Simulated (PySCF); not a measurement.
# Excited-state calculation, with input and output: C₈H₈Si

- system: C₈H₈Si, SMILES C1=Cc2ccccc2[SiH2]1
- method: TDDFT PBE0/def2-SVPD, vertical, gas phase, core orbitals frozen in the response (PySCF 2.14.0)

The geometry comes from this level: GFN2-xTB.

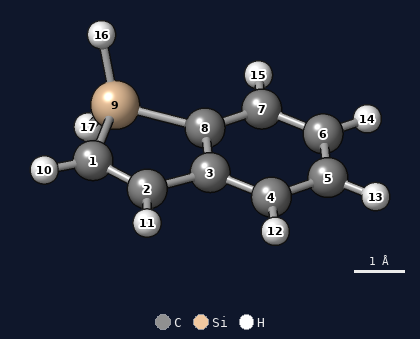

Figure 1. The structure (ball-and-stick view, seen at a tilt; atoms are numbered from 1 in the order of the input). Bond lengths as drawn: C–C 1.34 to 1.46 Å, C–H 1.08 Å, C–Si 1.88 to 1.89 Å and H–Si 1.46 Å.

## Summary

| quantity | value |
| --- | --- |
| outcome | converged |
| total energy | −598.353082 hartree |
| HOMO | −6.58 eV |
| LUMO | −1.38 eV |
| dipole moment | 0.35 D |
| mean polarisability | 115.46 a.u. |
| lowest singlet excitation | 4.36 eV |
| hardware | 1 CPU thread, shared host |
| wall time | 52 s |
| peak memory | 0.99 GiB |

## The input
```
{"job": {"kind": "uv", "xc": "PBE0", "basis": "def2-SVPD", "nstates": 6, "ntriplets": 2}, "charge": 0, "multiplicity": 1}
C     -2.409949    -0.705397     0.181022
C     -1.289385    -1.416367     0.349315
C     -0.030211    -0.706421     0.171551
C      1.227889    -1.272932     0.303597
C      2.353909    -0.488340     0.106931
C      2.224720     0.850820    -0.218219
C      0.964099     1.420415    -0.349784
C     -0.167301     0.654864    -0.158004
Si    -2.003952     1.082695    -0.252800
H     -3.387328    -1.146500     0.291402
H     -1.267548    -2.467695     0.603953
H      1.331307    -2.319263     0.557092
H      3.337107    -0.925368     0.208282
H      3.107434     1.455423    -0.369811
H      0.870781     2.467360    -0.604068
H     -2.429364     2.048128     0.763012
H     -2.439207     1.480609    -1.593381
```

The first line tells a small driver script what to run in PySCF; the rest is the geometry in Å.

Run as:
```bash
OMP_NUM_THREADS=1 python <driver script> task.json out
```

## The program's output
```
coarse grid: 15272 points
cycle   1  E = -598.2219620288  dE =  1.500e+00  |g| = 4.029e-01  |ddm| = 1.464e+01
cycle   2  E = -598.2084423340  dE =  1.352e-02  |g| = 4.632e-01  |ddm| = 3.823e+00
cycle   3  E = -598.2686514742  dE = -6.021e-02  |g| = 7.073e-02  |ddm| = 1.823e+00
cycle   4  E = -598.2693982001  dE = -7.467e-04  |g| = 4.761e-02  |ddm| = 3.541e-01
cycle   5  E = -598.2700415880  dE = -6.434e-04  |g| = 6.814e-03  |ddm| = 1.695e-01
cycle   6  E = -598.2700528514  dE = -1.126e-05  |g| = 2.405e-03  |ddm| = 3.200e-02
cycle   7  E = -598.2700543190  dE = -1.468e-06  |g| = 4.458e-04  |ddm| = 8.019e-03
final grid: 144568 points
cycle   8  E = -598.3530674352  dE = -3.131e-05  |g| = 6.956e-03  |ddm| = 2.773e-01
cycle   9  E = -598.3530614254  dE =  6.010e-06  |g| = 8.338e-03  |ddm| = 7.778e-02
cycle  10  E = -598.3530812883  dE = -1.986e-05  |g| = 1.349e-03  |ddm| = 3.911e-02
cycle  11  E = -598.3530817632  dE = -4.749e-07  |g| = 2.999e-04  |ddm| = 4.863e-03
cycle  12  E = -598.3530817864  dE = -2.320e-08  |g| = 6.572e-05  |ddm| = 1.225e-03
cycle  13  E = -598.3530817872  dE = -8.513e-10  |g| = 3.354e-05  |ddm| = 3.441e-04
cycle  14  E = -598.3530817875  dE = -3.115e-10  |g| = 9.931e-06  |ddm| = 1.463e-04
```

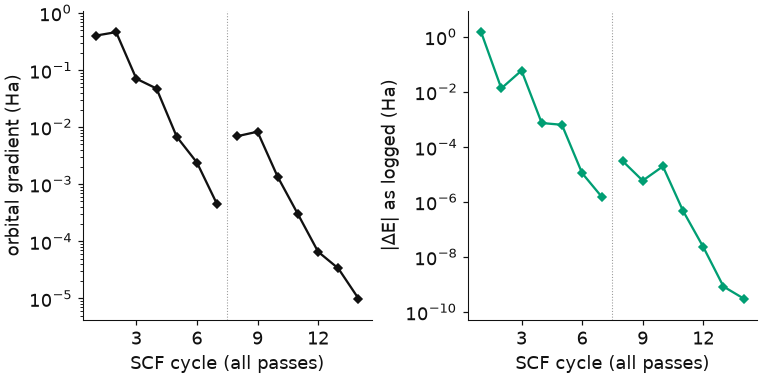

Figure 2. Convergence of the self-consistent field: orbital gradient and size of the energy change against the SCF cycle. The dotted line marks the change from a coarse to the final integration grid. The first 7 cycles use a coarse grid, the final grid takes over at cycle 8, and the field converges after 14 cycles in all.

```
converged SCF energy = -598.3530817875

Static polarisability (au): isotropic 115.463, principal 70.199 119.491 156.700

Singlet excitations
state   eV       nm        f      main configurations
  1   4.3550    284.7   0.08590   H->L 0.91
  2   4.8394    256.2   0.00862   H-1->L 0.61, H->L+1 0.34
  3   5.6606    219.0   0.00043   H-2->L 0.98
  4   5.8036    213.6   0.44875   H->L+1 0.55, H-1->L 0.34
  5   5.9391    208.8   0.00108   H->L+2 0.98
  6   6.3169    196.3   0.00602   H->L+3 0.96

Triplet excitations (Tamm-Dancoff, eV): 2.9788 4.1574
```

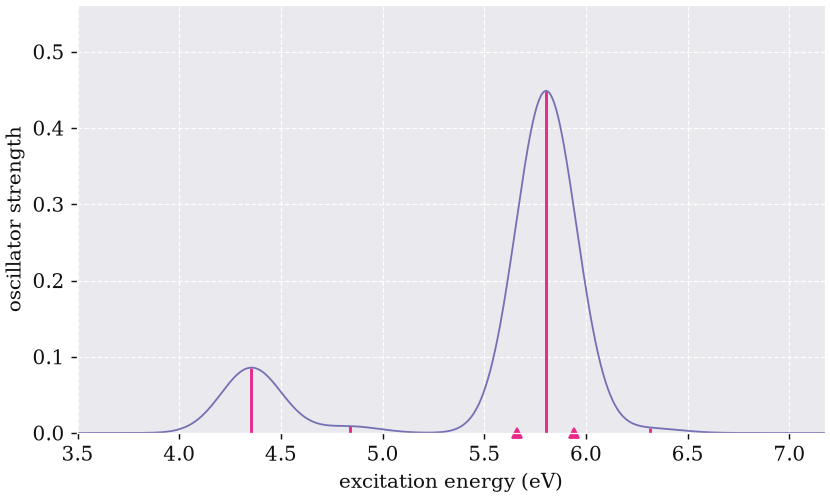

Figure 3. Computed excitations as sticks (degenerate states added up, dark ones marked on the axis), with a Gaussian envelope of 0.35 eV full width at half maximum, scaled to the tallest. Of the 6 states the lowest lies at 4.36 eV (f = 0.086); the strongest line is at 5.80 eV, or 214 nm (f = 0.449).

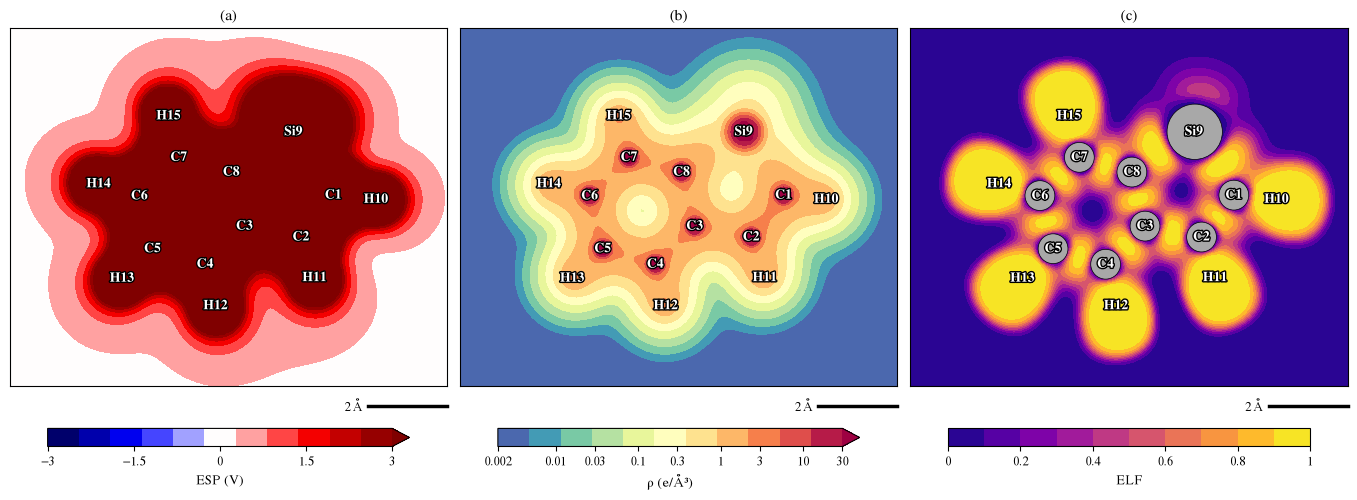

Figure 4. (a) molecular electrostatic potential; (b) total electron density; (c) electron localisation function on the plane of atoms C1, C2 and C3. Grey discs, where drawn, cover atomic cores. Atoms in the plane: C, Si and H. C–Si (1.88 Å): ρ at the midpoint is about 0.93 e/Å³; the ELF peaks at about 0.95 between the atoms, which marks a covalent bond. C–C (1.38 Å): ρ at the midpoint is about 2.1 e/Å³; the ELF peaks at about 0.95 between the atoms, which marks a shared electron pair. The potential has no marked negative region in this plane.

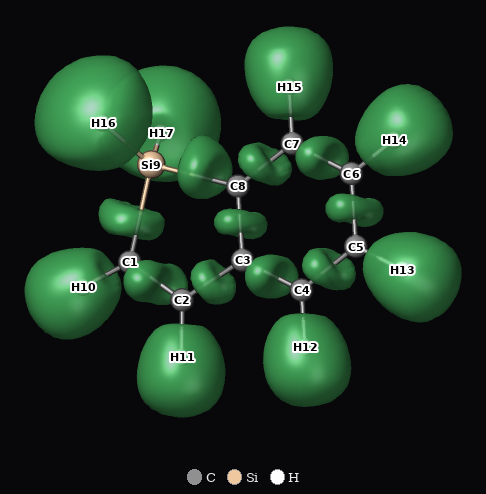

Figure 5. Isosurface of the electron localisation function at 0.8 (green), seen at a tilt. Only the valence region is drawn (cores and ρ < 0.01 e/Å³ removed). The ELF exceeds this value in eight regions between bonded C–C atoms (shared pairs), two regions between bonded C–Si atoms (shared pairs) and eight regions around hydrogen nuclei. Values along some short contacts: C–C (1.34 Å): the ELF peaks at about 0.95 between the atoms; a multiple bond by its length, whose ELF region spreads away from the axis. C–Si (1.88 Å): the ELF peaks at about 0.95 between the atoms, which marks a shared electron pair.

Hardware: one thread of Intel Xeon Platinum 8375C. The machine was shared with other jobs.
